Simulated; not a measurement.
# Geometry relaxation, with input and output: LaNi

- system: LaNi (Cmcm, 4 atoms in the cell)
- method: DFT, PBE, all-electron LAPW, scalar-relativistic, no spin polarisation

It belongs to a series of runs on one base structure; here: cell and atoms relaxed, LAPW. Figures and captions count atoms from 1; the log counts them from 0 in places.

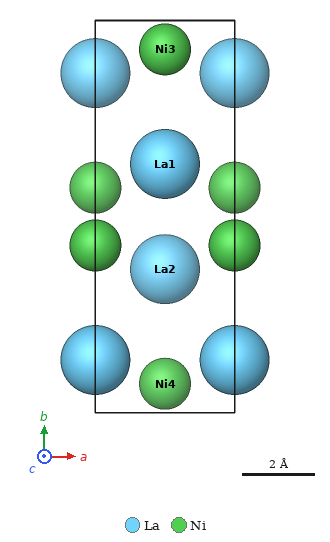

Figure 1. The starting structure (spheres-only view of the cell 2 times as large as that of the calculation, set on its symmetry axes, along the c axis; atoms are numbered from 1 in the order of the input). An atom can appear more than once, as a periodic image.

### The input
```yaml
crystal:
  lattice:
    - [1.9336955288, -5.4488118975, 0.0]
    - [1.9336955288, 5.4488118975, 0.0]
    - [0.0, 0.0, 4.3788086771]
  atoms:
    - { symbol: La, position: [0.8658064684, 0.1341935316, 0.75] }
    - { symbol: La, position: [0.1341935316, 0.8658064684, 0.25] }
    - { symbol: Ni, position: [0.5737186709, 0.4262813291, 0.75] }
    - { symbol: Ni, position: [0.4262813291, 0.5737186709, 0.25] }
kpoints:
  mp_grid: { grid: [10, 10, 8] }
scf:
  occupations: { method: fermi_dirac, width: 0.05 }
hamiltonian:
  xc: pbe
  pseudopotentials: { kind: all_electron, lapw: { basis_error: 0.0005 } }
output:
  forces: true
  stress: true
  eigenvalues: true
relax:
  f_tol: 0.005
  max_steps: 12
  cell: {}
```

Command:
```bash
dft run input.yaml --threads 2 --pin off --max-ram 6144MiB --backend cpu --events-out ev --progress --plain --runs-dir out
```

### What the program printed
```
The last accepted step is kept in [file] (removed where the run ends without a failure and the disk answers)
LAPW: plane waves up to 8.762 Å⁻¹, error target 5.0e-4 eV per atom; small_component_spin mean_spin; Ni in spheres of 1.317 Å, 18 of its electrons in bands, Dirac shells []; La in spheres of 1.317 Å, 29 of its electrons in bands, Dirac shells [] (how accurate: hamiltonian.pseudopotentials.lapw.basis_error, Limitations)
Engine: dft, x86_64-unknown-linux-gnu
Pseudopotentials: kind: all_electron
Pseudopotential: La, LAPW, valence charge 29, lapw/all_electron/scalar/gaussian/La, Koelling and Harmon's equation, gaussian nucleus
Pseudopotential: Ni, LAPW, valence charge 18, lapw/all_electron/scalar/gaussian/Ni, Koelling and Harmon's equation, gaussian nucleus
Functional definition: PBE
  parameter kappa = 0.804
  parameter beta = 0.06672455060314922
  exchange = pbe_x(kappa = kappa, mu = beta*pi^2/3)
  correlation = pbe_c(beta = beta)
Crystal: 4 atoms, lattice volume = 92.273 Å³
Basis set: ecut = 292.49501118892357 eV, 1043 PW (Γ), FFT grids on a1+a2, a2, a3, exchange–correlation at level 2
Bands: 57, of which v1, the nominal top of the filled ones, is band 47 counted from 1 (46 counted from 0)
Symmetry: 8 space group operations
Space group: Cmcm (ITA 63), of the structure as read, at distance tolerance 4.5e-5 Å
k-points: 155 of 800
Non-local potential: La, projectors of the file, none
Non-local potential: Ni, projectors of the file, none
Initial density: superposition of atomic densities (chi_scale 0.1, normalization cell, long waves kept (reshape's long-wave potential 0.01 eV rms))
Initial wavefunctions: plane waves of lowest kinetic energy (no species holds an atomic orbital)
Functional: x = pbe(κ = 0.804, μ = 0.2195149727645171), c = pbe(β = 0.06672455060314922)
iter 1 solved again at ethr=1.05e-2 eV; its pass at ethr=1.00e-1 eV (dr2=9.85e0 eV) is discarded
SCF iter   1: F=—  HF=-544986.635226 eV  |F-HF|=—  |Δ(HF+E_count)|=         —  Δρ=5.67e-2  dr2=9.85e0  ethr=1.05e-2  ⟨swp⟩=2.0  Hψ=58071  notcnv=0
preconditioner: auto → Kerker (q_TF=auto, 2.737 Å⁻¹)  [metal: Δε(μ)=0.006 eV  Ē_g=9.038 eV  σ=0.050 eV  W_gap=0.03  n_scr=30 (ndim 8)  ℏωp=23.8 eV  f_vac=0.000  D(μ)=3.06/eV (n_scr^D=26)]
SCF iter   2: F=—  HF=-545014.655967 eV  |F-HF|=—  |Δ(HF+E_count)|=    2.80e1  Δρ=3.25e-1  dr2=2.56e2  ethr=1.05e-2  ⟨swp⟩=3.2  Hψ=30701  notcnv=0  recentre
SCF iter   3: F=—  HF=-544985.363130 eV  |F-HF|=—  |Δ(HF+E_count)|=    2.93e1  Δρ=4.74e-2  dr2=7.13e0  ethr=1.05e-2  ⟨swp⟩=3.0  Hψ=30457  notcnv=0
SCF iter   4: F=—  HF=-544984.351331 eV  |F-HF|=—  |Δ(HF+E_count)|=    1.01e0  Δρ=3.33e-2  dr2=3.71e0  ethr=7.59e-3  ⟨swp⟩=2.0  Hψ=25733  notcnv=0
SCF iter   5: F=—  HF=-544983.929752 eV  |F-HF|=—  |Δ(HF+E_count)|=   4.22e-1  Δρ=2.55e-2  dr2=2.31e0  ethr=3.95e-3  ⟨swp⟩=2.1  Hψ=27465  notcnv=0
SCF iter   6: F=—  HF=-544983.547713 eV  |F-HF|=—  |Δ(HF+E_count)|=   3.82e-1  Δρ=1.39e-2  dr2=7.37e-1  ethr=2.46e-3  ⟨swp⟩=2.7  Hψ=27557  notcnv=0
SCF iter   7: F=—  HF=-544983.480104 eV  |F-HF|=—  |Δ(HF+E_count)|=         —  Δρ=8.47e-3  dr2=2.63e-1  ethr=7.84e-4  ⟨swp⟩=2.0  Hψ=27672  notcnv=0
the basis was enlarged: its passes take 1.1 MiB over the memory plan, 2 of 2 planned eigensolver slots
SCF iter   8: F=—  HF=-544984.107242 eV  |F-HF|=—  |Δ(HF+E_count)|=   6.27e-1  Δρ=2.78e-2  dr2=2.29e0  ethr=2.79e-4  ⟨swp⟩=3.1  Hψ=31403  notcnv=0  recentre
SCF iter   9: F=—  HF=-544983.545138 eV  |F-HF|=—  |Δ(HF+E_count)|=   5.62e-1  Δρ=9.37e-3  dr2=2.43e-1  ethr=2.79e-4  ⟨swp⟩=3.0  Hψ=30503  notcnv=0
iter 10 solved again at ethr=2.06e-5 eV; its pass at ethr=2.58e-4 eV (dr2=1.93e-2 eV) is discarded
SCF iter  10: F=—  HF=-544983.434288 eV  |F-HF|=—  |Δ(HF+E_count)|=   1.11e-1  Δρ=2.84e-3  dr2=1.93e-2  ethr=2.06e-5  ⟨swp⟩=2.0  Hψ=47701  notcnv=0
SCF iter  11: F=—  HF=-544983.430136 eV  |F-HF|=—  |Δ(HF+E_count)|=   4.15e-3  Δρ=8.50e-4  dr2=1.47e-3  ethr=2.05e-5  ⟨swp⟩=2.1  Hψ=27133  notcnv=0
SCF iter  12: F=—  HF=-544983.430947 eV  |F-HF|=—  |Δ(HF+E_count)|=   8.10e-4  Δρ=1.20e-3  dr2=3.77e-3  ethr=1.57e-6  ⟨swp⟩=3.0  Hψ=28574  notcnv=0
SCF iter  13: F=—  HF=-544983.430057 eV  |F-HF|=—  |Δ(HF+E_count)|=   8.90e-4  Δρ=1.60e-4  dr2=6.30e-5  ethr=1.57e-6  ⟨swp⟩=3.0  Hψ=27639  notcnv=0
SCF iter  14: F=—  HF=-544983.430043 eV  |F-HF|=—  |Δ(HF+E_count)|=   1.39e-5  Δρ=4.12e-5  dr2=2.84e-6  ethr=6.70e-8  ⟨swp⟩=2.0  Hψ=27115  notcnv=0
SCF iter  15: F=—  HF=-544983.430046 eV  |F-HF|=—  |Δ(HF+E_count)|=   3.07e-6  Δρ=7.14e-5  dr2=1.28e-5  ethr=3.02e-9  ⟨swp⟩=3.0  Hψ=29116  notcnv=0
SCF iter  16: F=—  HF=-544983.430043 eV  |F-HF|=—  |Δ(HF+E_count)|=   3.60e-6  Δρ=6.03e-6  dr2=7.05e-8  ethr=3.02e-9  ⟨swp⟩=3.0  Hψ=28357  notcnv=0
SCF iter  17: F=-544983.430043 eV  HF=-544983.430043 eV  |F-HF|=1.05e-8  |Δ(HF+E_count)|=   1.89e-8  Δρ=1.79e-6  dr2=4.14e-9  ethr=7.50e-11  ⟨swp⟩=2.3  Hψ=27159  notcnv=0
SCF 1 converged in 17 iterations: F = -544983.430043 eV  dr2 = 4.14e-9
relax step   1: F+E_penalty+E_count = -544983.43004255 eV  Δ(F+E_penalty+E_count) = +0.000e0 eV  max|allowed force component| = 1.676e-3 eV/Å  Δτ_max = 0.0000 Å  P = +0.007 GPa  Ω = 92.273 Å³  (17 SCF iters, accepted)
Initial density: handed on by an earlier stage of this run
Initial wavefunctions: those handed on with the density
iter 1 solved again at ethr=1.14e-11 eV; its pass at ethr=1.00e-1 eV (dr2=1.07e-8 eV) is discarded
SCF iter   1: F=—  HF=-544983.430043 eV  |F-HF|=—  |Δ(HF+E_count)|=         —  Δρ=1.74e-6  dr2=4.33e-9  ethr=1.25e-11 (applied; sched 1.14e-11)  ⟨swp⟩=6.8  Hψ=55745  notcnv=0  reapply=28
preconditioner: auto → Kerker (q_TF=auto, 2.737 Å⁻¹)  [metal: Δε(μ)=0.008 eV  Ē_g=7.975 eV  σ=0.050 eV  W_gap=0.04  n_scr=30 (ndim 8)  ℏωp=23.8 eV  f_vac=0.000  D(μ)=3.56/eV (n_scr^D=26)]
SCF iter   2: F=—  HF=-544983.430043 eV  |F-HF|=—  |Δ(HF+E_count)|=   6.71e-8  Δρ=4.98e-6  dr2=5.94e-8  ethr=1.04e-11 (applied; sched 4.61e-12)  ⟨swp⟩=3.0  Hψ=29068  notcnv=0
SCF iter   3: F=-544983.430043 eV  HF=-544983.430043 eV  |F-HF|=5.82e-10  |Δ(HF+E_count)|=   1.86e-8  Δρ=1.07e-6  dr2=1.82e-9  ethr=1.02e-11 (applied; sched 4.61e-12)  ⟨swp⟩=3.0  Hψ=28810  notcnv=0
SCF 2 converged in 3 iterations: F = -544983.430043 eV  dr2 = 1.82e-9
relax step   2: F+E_penalty+E_count = -544983.43004256 eV  Δ(F+E_penalty+E_count) = -9.430e-9 eV  max|allowed force component| = 1.665e-3 eV/Å  Δτ_max = 0.0000 Å  P = +0.007 GPa  Ω = 92.273 Å³  stress off target by 1.65e-2 GPa  SCF on the basis re-selected at this cell (its energy is not comparable with the rows above)  (3 SCF iters)
```

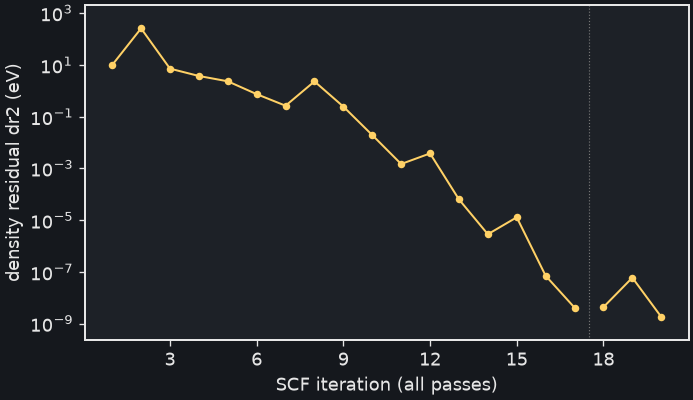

Figure 2. Convergence of the self-consistent field: density residual dr2 against the SCF iteration. The dotted lines part the SCF passes of the relaxation: geometry steps, rejected trials and re-solves on a re-selected basis. The passes take 17 and 3 iterations.

```
basis re-selected at this cell: Δ(F+E_penalty+E_count) = -9.430e-9 eV, ΔP = -0.000 GPa vs the last step (what re-selecting the basis moved, after the strain that the cell walked since its last selection, with what the two solves' SCF thresholds leave and, on support functions, any second-order correction that the steps lacked; it is no measure of the basis error at this ecutwfc). This SCF's stress stands 1.65e-2 GPa from its target on what of the cell is left free (relax.cell.stress_tol is 5.00e-2 GPa) and its largest allowed force component is 1.66e-3 eV/Å (relax.f_tol is 5.00e-3 eV/Å): within both
SCF converged after 3 iterations
Free energy (F): -544983.430043 eV
Harris-Foulkes:  -544983.430043 eV  (|F-HF|=5.82e-10)
Internal energy: -544983.400939 eV  (E = F + TS)
E sigma→0 (E₀):  -544983.415491 eV
Entropy (-TS):   -0.029104 eV (-7.276 meV/atom)
Fermi energy:    15.611077 eV
--- Per-component energies (eV) ---
  E_band       = -5356.121911
  E_kinetic    = 577748.951380
  E_xc         = -14563.628358
  E_electrostatic = -1108168.723961  (all electrons and nuclei)
  E_smearing   = -0.029104  (= −TS)
  E_closure    = 0.000000  (closes the sum)
  E_atoms      = -544958.224648  (free atoms, spherical and without spin; not in F)
  Σ components = -544983.430043   (vs F -544983.430043, Δ=0.00e0)
  Basis errors (estimates in eV, not in F): energy 2.1e-4 per atom: plane waves 1.9e-4 (1.0e-4 summed), levels above the bands 3.3e-21, relativity 2.0e-8, radial functions 2.5e-5, core shells 2.5e-10; eigenvalues (radial functions only) 8.3e-7; not estimated: angular momenta, meshes, grids; target (lapw.basis_error) 5.0e-4; muffin-tin radii Ni 1.317 Å, La 1.317 Å
--- Forces (eV/Å), atoms counted from 1 ---
  atom   1  La     0.00000000    -0.00166483     0.00000000
  atom   2  La     0.00000000     0.00166483    -0.00000000
  atom   3  Ni     0.00000000     0.00113610    -0.00000000
  atom   4  Ni     0.00000000    -0.00113610     0.00000000
  max |Σ_I F_I| component: 0.00e0 eV/Å
--- Stress (GPa, compression-positive) ---
        0.004740       0.000000       0.000000
        0.000000      -0.001276      -0.000000
        0.000000      -0.000000       0.016543
  P = ⅓ Tr σ = 0.0067 GPa (0.067 kbar)
--- Band table (eV; the first three rows and the last of 155) ---
  k-point 0: bands = ["-243.4824", "-243.4824", "-177.0769", "-177.0769", "-177.0670", "-177.0670", "-177.0625", "-177.0625", "-87.2712", "-87.2679", "-81.0715", "-81.0714", "-81.0702", "-81.0701", "-81.0692", "-81.0692", "-81.0606", "-81.0605", "-81.0489", "-81.0489", "-47.6945", "-47.6842", "-47.6803", "-47.6707", "-47.6676", "-47.6579", "-16.8492", "-16.6593", "-1.1294", "-0.7505", "-0.3101", "-0.2119", "-0.1821", "-0.1082", "10.5403", "12.2505", "13.0238", "13.0599", "13.1755", "13.3604", "13.7674", "14.1055", "14.2560", "14.3123", "14.3809", "14.4366", "16.2197", "16.5535", "16.8616", "17.2328", "17.3990", "17.4170", "17.5492", "17.7076", "17.8254", "17.8741", "17.9556"]
  k-point 1: bands = ["-243.4824", "-243.4824", "-177.0769", "-177.0769", "-177.0670", "-177.0670", "-177.0625", "-177.0625", "-87.2711", "-87.2680", "-81.0715", "-81.0714", "-81.0702", "-81.0701", "-81.0692", "-81.0692", "-81.0606", "-81.0605", "-81.0489", "-81.0489", "-47.6940", "-47.6840", "-47.6804", "-47.6738", "-47.6650", "-47.6579", "-16.8404", "-16.6648", "-1.0920", "-0.7664", "-0.3053", "-0.2455", "-0.2146", "-0.1480", "10.7393", "12.3755", "12.9500", "13.1049", "13.4070", "13.4137", "13.7502", "14.1803", "14.2328", "14.2881", "14.3029", "14.4573", "16.0822", "16.5492", "16.8579", "17.0587", "17.3125", "17.3377", "17.5032", "17.7601", "17.8197", "17.8816", "17.9341"]
  k-point 2: bands = ["-243.4824", "-243.4824", "-177.0769", "-177.0769", "-177.0670", "-177.0670", "-177.0625", "-177.0625", "-87.2707", "-87.2684", "-81.0715", "-81.0714", "-81.0702", "-81.0701", "-81.0692", "-81.0692", "-81.0606", "-81.0605", "-81.0489", "-81.0489", "-47.6925", "-47.6836", "-47.6809", "-47.6783", "-47.6620", "-47.6578", "-16.8159", "-16.6813", "-0.9853", "-0.7953", "-0.4032", "-0.2922", "-0.2608", "-0.2227", "11.2831", "12.6208", "12.9879", "13.3106", "13.5413", "13.6911", "13.7462", "13.9227", "14.2253", "14.3141", "14.4378", "14.5469", "15.6699", "16.4128", "16.6862", "16.7913", "17.0853", "17.3262", "17.4487", "17.7833", "17.8198", "17.8869", "17.9114"]
  k-point 154: bands = ["-243.4824", "-243.4824", "-177.0769", "-177.0769", "-177.0670", "-177.0670", "-177.0625", "-177.0625", "-87.2696", "-87.2696", "-81.0714", "-81.0714", "-81.0702", "-81.0702", "-81.0692", "-81.0692", "-81.0605", "-81.0605", "-81.0489", "-81.0489", "-47.6868", "-47.6868", "-47.6822", "-47.6822", "-47.6586", "-47.6586", "-16.7417", "-16.7417", "-1.1943", "-1.1943", "-0.2534", "-0.2534", "-0.1228", "-0.1228", "12.9844", "12.9844", "13.4610", "13.4610", "13.5747", "13.5747", "13.6624", "13.6624", "14.1908", "14.1908", "14.2461", "14.2461", "15.4280", "15.4280", "17.1558", "17.1558", "17.1999", "17.1999", "17.6065", "17.6065", "17.8573", "17.8573", "17.8868"]
--- Relaxed structure (1 steps of the walk, 1 accepted, 1 SCFs on fresh bases) ---
  F+E_penalty+E_count = -544983.43004256 eV   max|allowed force component| = 1.665e-3 eV/Å   (the final SCF, on the basis selected at the relaxed cell)
  cell:  # Å, volume = 92.2733 Å³
    - [1.9336955288, -5.4488118975, 0.0]
    - [1.9336955288, 5.4488118975, 0.0]
    - [0.0, 0.0, 4.3788086771]
  atoms:
    - { symbol: La, position: [0.8658064684, 0.13419353160000008, 0.75] }
    - { symbol: La, position: [0.13419353160000008, 0.8658064684, 0.25] }
    - { symbol: Ni, position: [0.5737186709, 0.42628132910000005, 0.75] }
    - { symbol: Ni, position: [0.42628132910000005, 0.5737186709, 0.25] }
```

### Trajectory as extended XYZ (Å, eV, eV/Å), 2 frames, from step=1 to step=2
```
4
Lattice="1.9337 -5.4488 0.0000 1.9337 5.4488 0.0000 0.0000 0.0000 4.3788" Properties=species:S:1:pos:R:3:forces:R:3 step=1 energy=-544983.43004 pressure_GPa=0.01
La    1.9337   -3.9864    3.2841    0.0000  -0.0017   0.0000
La    1.9337    3.9864    1.0947    0.0000   0.0017   0.0000
Ni    1.9337   -0.8034    3.2841    0.0000   0.0011   0.0000
Ni    1.9337    0.8034    1.0947    0.0000  -0.0011   0.0000
4
Lattice="1.9337 -5.4488 0.0000 1.9337 5.4488 0.0000 0.0000 0.0000 4.3788" Properties=species:S:1:pos:R:3:forces:R:3 step=2 energy=-544983.43004 pressure_GPa=0.01
La    1.9337   -3.9864    3.2841    0.0000  -0.0017   0.0000
La    1.9337    3.9864    1.0947    0.0000   0.0017   0.0000
Ni    1.9337   -0.8034    3.2841    0.0000   0.0011   0.0000
Ni    1.9337    0.8034    1.0947    0.0000  -0.0011   0.0000
```

### Summary

```json
{"quantity": "outcome", "value": "converged"}
{"quantity": "space group (tolerance 0.01 Å)", "value": "Cmcm (63)"}
{"quantity": "electrons in bands (core shells apart)", "value": "94"}
{"quantity": "free energy", "value": "−544983.4300 eV"}
{"quantity": "Fermi energy", "value": "15.611 eV"}
{"quantity": "pressure", "value": "0.01 GPa"}
{"quantity": "final volume", "value": "92.27 Å³"}
{"quantity": "largest force (length of the vector) at the end", "value": "0.002 eV/Å"}
{"quantity": "final cell", "value": "a = 5.782 Å, b = 5.782 Å, c = 4.379 Å, α = 90.00°, β = 90.00°, γ = 140.92°"}
{"quantity": "hardware", "value": "2 threads of Intel Xeon (Sapphire Rapids), 32 GiB of memory available, shared host"}
{"quantity": "wall time", "value": "2.5 min (CPU time 4.9 min)"}
{"quantity": "peak memory", "value": "1.6 GiB"}
```

The run has no spin polarisation, so a magnetic state may lie lower.
